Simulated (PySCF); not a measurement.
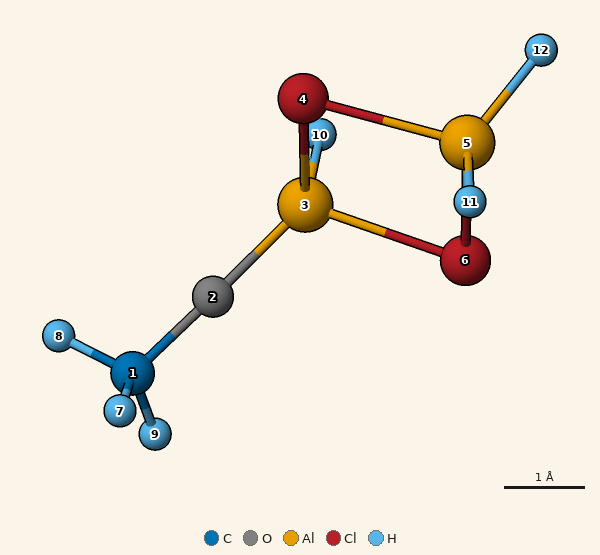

**Figure 1.** The structure as given in the input (ball-and-stick view, seen at a tilt; atoms are numbered from 1 in the order of the input). Sticks mark near contacts. Bond lengths as drawn: Al–Cl 2.18 to 2.21 Å, Al–H 1.51 to 1.54 Å, Al–O 1.64 Å, C–H 1.09 Å and C–O 1.40 Å.

**CH₆Al₂Cl₂O: NMR shielding calculation**

- system: CH₆Al₂Cl₂O
- method: GIAO LDA/def2-SVPD NMR shielding, non-relativistic, gas phase (PySCF 2.14.0)

The geometry comes from this level: GFN2-xTB. It belongs to a series of runs on one base structure; here: LDA/def2-SVPD; grid level 4. Figures and captions count atoms from 1; the log counts them from 0 in places.

**Output**
```
coarse grid: 12392 points
cycle   1  E = -1515.5583532532  dE =  5.447e-01  |g| = 8.112e-01  |ddm| = 5.946e+00
cycle   2  E = -1514.4112739041  dE =  1.147e+00  |g| = 2.383e+00  |ddm| = 3.247e+00
cycle   3  E = -1515.6879073870  dE = -1.277e+00  |g| = 1.674e-01  |ddm| = 2.373e+00
cycle   4  E = -1515.6946606780  dE = -6.753e-03  |g| = 8.483e-02  |ddm| = 5.490e-01
cycle   5  E = -1515.6962398255  dE = -1.579e-03  |g| = 2.427e-02  |ddm| = 2.122e-01
cycle   6  E = -1515.6963982064  dE = -1.584e-04  |g| = 6.013e-03  |ddm| = 6.130e-02
cycle   7  E = -1515.6964051036  dE = -6.897e-06  |g| = 2.037e-03  |ddm| = 1.151e-02
final grid: 265880 points
cycle   8  E = -1515.8674401104  dE = -2.027e-05  |g| = 5.317e-03  |ddm| = 7.978e-02
cycle   9  E = -1515.8674179526  dE =  2.216e-05  |g| = 1.211e-02  |ddm| = 1.636e-02
cycle  10  E = -1515.8674454768  dE = -2.752e-05  |g| = 8.129e-04  |ddm| = 1.139e-02
cycle  11  E = -1515.8674456522  dE = -1.754e-07  |g| = 2.041e-04  |ddm| = 1.741e-03
cycle  12  E = -1515.8674456640  dE = -1.181e-08  |g| = 3.593e-05  |ddm| = 4.280e-04
cycle  13  E = -1515.8674456644  dE = -4.136e-10  |g| = 9.060e-06  |ddm| = 1.180e-04
```

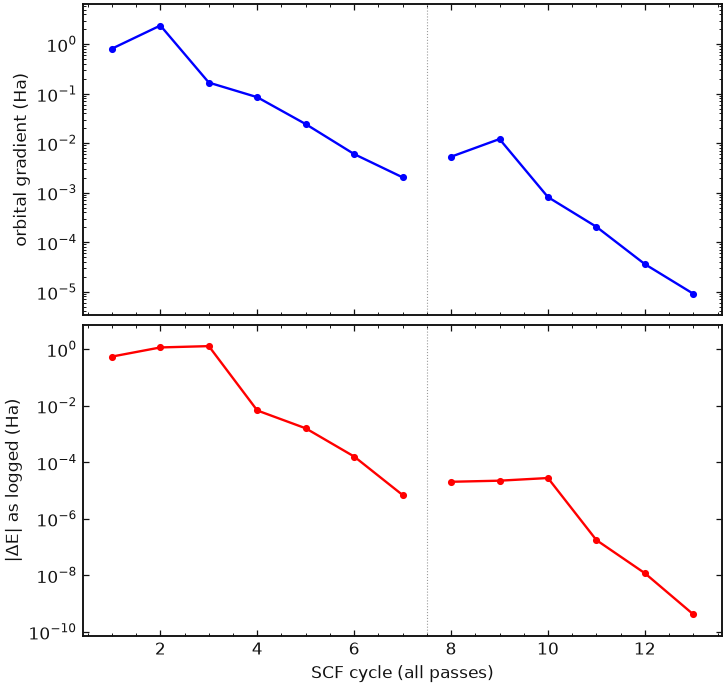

**Figure 2.** Convergence of the self-consistent field: orbital gradient and size of the energy change against the SCF cycle. The dotted line marks the change from a coarse to the final integration grid. The first 7 cycles use a coarse grid, the final grid takes over at cycle 8, and the field converges after 13 cycles in all.

```
converged SCF energy = -1515.8674456644

GIAO shielding tensors (ppm)
atom      isotropic    diamagn.    paramagn.     s11        s22        s33       span
  0 C      137.974     238.296    -100.323    108.526    110.506    194.889     86.363
  1 O      293.287     349.946     -56.659    265.938    286.385    327.538     61.600
  2 Al     495.534     819.148    -323.614    451.776    461.895    572.932    121.156
  3 Cl     880.313    1146.069    -265.756    782.671    857.965   1000.304    217.633
  4 Al     439.585     805.227    -365.642    381.206    420.293    517.256    136.050
  5 Cl     880.148    1146.491    -266.343    782.822    857.156   1000.465    217.643
  6 H       26.934      27.467      -0.532     22.454     24.739     33.610     11.156
  7 H       26.970      23.951       3.018     22.519     24.630     33.760     11.241
  8 H       26.984      25.061       1.923     22.488     24.697     33.766     11.278
  9 H       26.577      31.487      -4.909     22.858     24.228     32.645      9.787
 10 H       26.087      27.802      -1.715     23.051     23.203     32.006      8.955
 11 H       26.068      27.785      -1.717     23.147     23.291     31.767      8.620
```

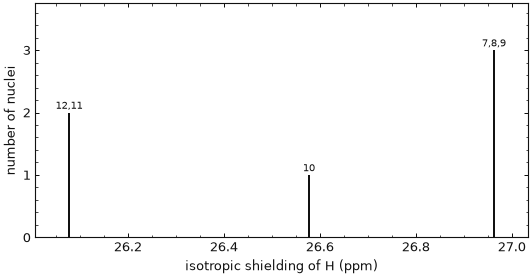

**Figure 3.** Isotropic shieldings of the hydrogen nuclei in this fixed geometry, labelled by atom number; shielding grows to the right, so chemical shift grows to the left. The least shielded is H12 (26.1 ppm), the most shielded H9 (27.0 ppm).

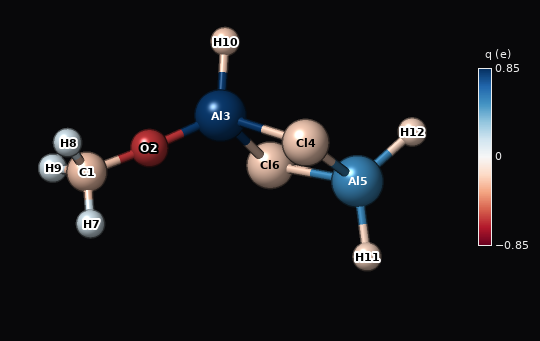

**Figure 4.** IAO charges, as the colour of each atom (ball-and-stick view, seen at a tilt; atoms are numbered from 1 in the order of the input). By element: C −0.23, O −0.61, Al +0.54 to +0.81, Cl −0.21 and H −0.21 to +0.15 e.

This output came from the following input.

**The input**
```
{"job": {"kind": "nmr", "xc": "LDA", "basis": "def2-SVPD", "pop": true, "grid": 4}, "charge": 0, "multiplicity": 1}
C     -2.566958    -0.913547     0.106894
O     -1.401805    -0.141018     0.061539
Al    -0.091596     0.840918    -0.010053
Cl     1.295117     0.682430     1.707458
Al     2.918508     0.207252     0.335288
Cl     1.531653     0.139867    -1.342499
H     -2.338785    -1.918514     0.466932
H     -3.289926    -0.447540     0.779328
H     -3.003738    -0.979848    -0.891519
H     -0.285547     2.317127    -0.289631
H      3.401796    -1.228912     0.627504
H      3.832479     1.441099     0.187450
```

The first line tells a small driver script what to run in PySCF; the rest is the geometry in Å.

Run as:
```bash
OMP_NUM_THREADS=1 python <driver script> task.json out
```

**Results in brief**

- outcome: converged
- total energy: −1515.867446 hartree
- HOMO: −6.76 eV
- LUMO: −1.35 eV
- dipole moment: 1.55 D
- isotropic shielding, C: 138.0 ppm
- isotropic shielding, O: 293.3 ppm
- isotropic shielding, Al: 439.6 to 495.5 ppm
- isotropic shielding, Cl: 880.1 to 880.3 ppm
- isotropic shielding, H: 26.1 to 27.0 ppm
- hardware: 1 CPU thread, shared host
- wall time: 17 s
- peak memory: 0.76 GiB

**Remarks**

Settings noted for this run: LDA/def2-SVPD; grid level 4.

Hardware used: one thread of AMD EPYC 9R45. The machine was shared with other jobs.
